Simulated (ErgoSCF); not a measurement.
**One shape, several levels: BNH3 (SMILES [BH]N)**

Aim: a comparison of 5 runs (UHF/6-31G, UHF/def2-SVP, UB3LYP/6-31G*, UPBE0/def2-SVP, USVWN5/6-31G**) of BNH3. 

The calculation is run with ErgoSCF 3.8.

1 further run of the same task is left out (it didn't finish).

### Step 1. The system as given

BNH3 has 5 atoms, charge 0, and is taken as a doublet. SMILES: `[BH]N`. The shape is that of a GFN2-xTB optimisation. This is one conformer, not always the lowest.

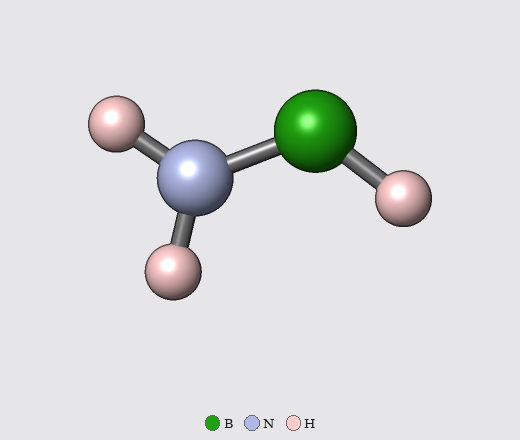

Viewed from a chosen angle; boron green, nitrogen light blue, hydrogen pink.

### Step 2. A single-point energy at UHF/6-31G (run 1)

input.ego

```
set_nthreads(1)
molecule_inline Angstrom
B      0.705780    -0.341620     0.539950
N     -0.168710     0.403420    -0.210620
H      0.536730    -1.486940     0.723750
H     -1.006670     0.036070    -0.653090
H     -0.067120     1.389060    -0.399980
EOF
basis = "6-31G"
scf.output_mulliken_pop = 1
scf.use_diagonalization = 1
tmpdir = "."
scf.max_number_of_iterations = 120
spin_polarization = 1
run "HF"
```

The basis set 6-31G is read from a file made from the Basis Set Exchange's data (not shown).

Run with:

```
$ ergo < input.ego
```

Output:

```text
[...]
INSC SCF_general constructor, number of basis functions: 24
[...]
INSC Energy   1 =        -44.93420979652
[...]
INDE E_LUMO =          0.15445944719
[...]
INSC Energy  15 =        -80.82162561853  ( diff     -0.000000000002672 )
[...]
RESC CONVERGED after  15 iterations.
RESC FINAL ENERGY:        -80.82162561853
RESC FINAL <S2> =          0.75706164448
[...]
INSC SCF: dipole_moment_x [atomic units] =      -0.53080043
INSC SCF: dipole_moment_y [atomic units] =       0.38198122
INSC SCF: dipole_moment_z [atomic units] =      -0.43894251
[...]
```

It took 1.8 s on 1 thread of Arm Neoverse V1, shared host; peak memory 0.26 GiB.

### Step 3. The energy at UHF/def2-SVP (run 2)

input.ego

```
# BH3N, HF
set_nthreads(1)
molecule_inline
B  1.33373090 -0.64556824 1.02035762
N  -0.31881569 0.76235331 -0.39801412
H  1.01427270 -2.80990936 1.36768928
H  -1.90233060 0.06816242 -1.23416123
H  -0.12683842 2.62494297 -0.75585266
EOF
basis = "def2-SVP"
scf.max_number_of_iterations = 120
scf.use_diagonalization = 1
tmpdir = "."
spin_polarization = 1
scf.output_mulliken_pop = 1
run "HF"
```

The basis set def2-SVP is read from a file made from the Basis Set Exchange's data (not shown).

Run with:

```
$ ergo input.ego
```

Output:

```text
[...]
INSC SCF_general constructor, number of basis functions: 43
[...]
INSC Energy   1 =        -25.09216094569
[...]
INDE E_LUMO =          0.12355372874
[...]
INSC Energy  16 =        -80.79304435917  ( diff     -0.000000000037147 )
[...]
RESC CONVERGED after  16 iterations.
RESC FINAL ENERGY:        -80.79304435917
RESC FINAL <S2> =          0.75660493968
[...]
INSC SCF: dipole_moment_x [atomic units] =      -0.61165143
INSC SCF: dipole_moment_y [atomic units] =       0.37113486
INSC SCF: dipole_moment_z [atomic units] =      -0.48756938
[...]
```

Run time: 6 s. Hardware: 1 thread of Arm Neoverse V1, shared host; peak memory 0.26 GiB.

Runs 3 to 4 aren't shown in full; the table further down has their settings and results.

### Step 4. The energy at USVWN5/6-31G(d,p) (spherical functions) (run 5)

input.ego

```
set_nthreads(1)
scf.output_mulliken_pop = 1
scf.max_number_of_iterations = 120
tmpdir = "."
spin_polarization = 1
XC.angint = 41
XC.radint = 1e-11
scf.use_diagonalization = 1
charge = 0
XC.sparse_mode = 0
basis = "6-31G**"
molecule_inline Angstrom
B  0.705780 -0.341620 0.539950
N  -0.168710 0.403420 -0.210620
H  0.536730 -1.486940 0.723750
H  -1.006670 0.036070 -0.653090
H  -0.067120 1.389060 -0.399980
EOF
run "SVWN5"
```

The basis set 6-31G** is read from a file made from the Basis Set Exchange's data (not shown).

Run with:

```
$ ergo input.ego
```

Output:

```text
[...]
INSC SCF_general constructor, number of basis functions: 43
[...]
INSC Energy   1 =        -26.16662400234
[...]
INDE E_LUMO =         -0.06039142411
[...]
INSC Energy  28 =        -80.59201372114  ( diff     -0.000000000000909 )
[...]
RESC CONVERGED after  28 iterations.
RESC FINAL ENERGY:        -80.59201372114
RESC FINAL <S2> =          0.75300151887
[...]
INSC SCF: dipole_moment_x [atomic units] =      -0.67967509
INSC SCF: dipole_moment_y [atomic units] =       0.43480312
INSC SCF: dipole_moment_z [atomic units] =      -0.54751294
[...]
```

Wall time 7.8 s (1 thread of Arm Neoverse V1, shared host); peak memory 0.26 GiB.

### Step 5. Overview of the runs

| run | level | integration grid | radint | energy (Eh) | dipole moment (D) | ⟨S²⟩ | wall time |
| --- | --- | --- | --- | --- | --- | --- | --- |
| 1 | UHF/6-31G | – | – | -80.821626 | 2.00 | 0.757 | 1.8 s |
| 2 | UHF/def2-SVP | – | – | -80.793044 | 2.20 | 0.757 | 6 s |
| 3 | UB3LYP/6-31G* (spherical functions) | Turbo | 1e-11 | -81.357727 | 2.31 | 0.752 | 9.6 s |
| 4 | UPBE0/def2-SVP | Turbo | 1e-11 | -81.198162 | 2.50 | 0.753 | 8.7 s |
| 5 | USVWN5/6-31G** (spherical functions) | Turbo | 1e-11 | -80.592014 | 2.48 | 0.753 | 7.8 s |

### Step 6. Summary of results

```
            quantity         value
 run 5: total energy  -80.59201 Eh
run 5: dipole moment        2.48 D
         run 5: ⟨S²⟩         0.753
```

What this shows: The dipole moment (its size) runs from 2.00 D (UHF/6-31G) to 2.50 D (UPBE0/def2-SVP). The two ends differ in method and basis. Totals of different functionals can't be ranked against each other. All runs together took 34 s, the longest 9.6 s.
